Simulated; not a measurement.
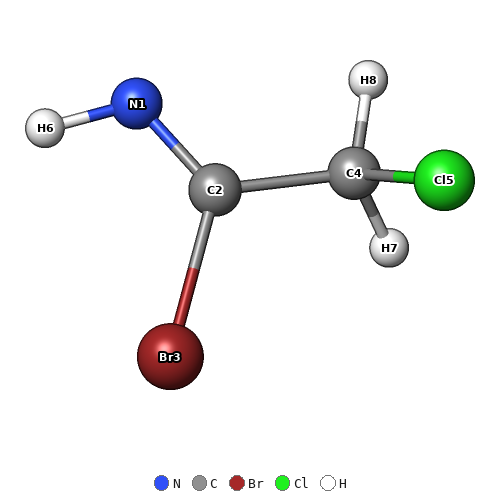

The system is C₂H₃BrClN, SMILES N=C(Br)CCl; the picture shows the reference structure. First axis: dihedral H6–N1–C2–C4. Second axis: dihedral N1–C2–C4–Cl5. Nothing is relaxed (all other coordinates rigid). Grid: 10 × 10 points. Points are written as (first, second). All energies are given in kcal/mol relative to the relaxed molecule at the same level. Energies and slopes of some neighbouring points disagree (a jump in structure or state, or too coarse a mesh). The dihedral twists a double bond; near 90° a spin-restricted reference is unreliable. All numbers below come from an electronic-structure code, RKS PBE0-D4/def2-TZVP.

Its coordinates:

```xyz
8

N    -1.2585   -0.0640    0.8944
C    -0.0918    0.0802    0.4839
Br    1.3782    0.6684    1.5872
C     0.2957   -0.2263   -0.9272
Cl    0.8218    1.2304   -1.7911
H    -1.3815    0.1572    1.8791
H     1.1196   -0.9384   -0.9524
H    -0.5764   -0.6285   -1.4380
```

Range: dihedral H6–N1–C2–C4 from −180 to 144°; dihedral N1–C2–C4–Cl5 from −180 to 144°.

### What will the energy surface look like?

The lowest grid point is at (−180°, 108°), 0.13 kcal/mol from the relaxed molecule at the same level. Some other grid points that lie below all their computed neighbours, which need not make them true minima: (−180°, −108°) (0.20 kcal/mol higher); (−180°, 0°) (1.2 kcal/mol higher); (0°, 0°) (4.1 kcal/mol higher). The highest grid point, (72°, −180°), lies 38.3 kcal/mol above the lowest.

| dihedral N1–C2–C4–Cl5 ↓, dihedral H6–N1–C2–C4 → | −180 | −144 | −108 | −72 | −36 | 0 | 36 | 72 | 108 | 144 |
| --- | --- | --- | --- | --- | --- | --- | --- | --- | --- | --- |
| 144 | 2.2 | 13.2 | 34.2 | 34.1 | 15.6 | 8.0 | 18.4 | 36.9 | 31.5 | 10.3 |
| 108 | 0.1 | 10.5 | 32.5 | 33.9 | 14.4 | 6.1 | 16.1 | 35.6 | 31.7 | 9.5 |
| 72 | 2.2 | 11.6 | 32.4 | 34.2 | 15.1 | 7.1 | 17.0 | 36.3 | 33.3 | 11.8 |
| 36 | 2.2 | 12.4 | 32.7 | 32.7 | 13.3 | 5.6 | 16.7 | 36.5 | 32.7 | 11.2 |
| 0 | 1.3 | 11.6 | 33.1 | 33.6 | 13.4 | 4.2 | 14.4 | 34.6 | 32.2 | 10.7 |
| −36 | 2.5 | 12.4 | 34.0 | 36.0 | 16.0 | 5.9 | 14.7 | 34.2 | 32.4 | 11.9 |
| −72 | 2.4 | 12.7 | 34.2 | 35.8 | 16.4 | 7.3 | 16.3 | 35.6 | 32.2 | 11.2 |
| −108 | 0.3 | 10.2 | 32.3 | 35.0 | 15.5 | 6.3 | 15.4 | 35.0 | 32.4 | 10.2 |
| −144 | 2.6 | 11.3 | 32.3 | 36.5 | 18.0 | 8.5 | 16.8 | 35.5 | 34.3 | 13.2 |
| −180 | 6.4 | 15.8 | 35.5 | 37.5 | 20.1 | 11.9 | 20.9 | 38.4 | 35.1 | 15.3 |

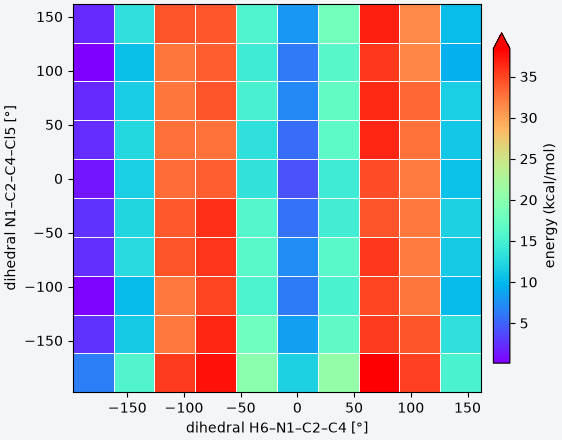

In the figure: one coloured cell a grid point, one colour for all values above the top of the scale.

Time for the 100 points that were run: 28 min on 1 thread of Arm Neoverse V2, with other jobs on the host.
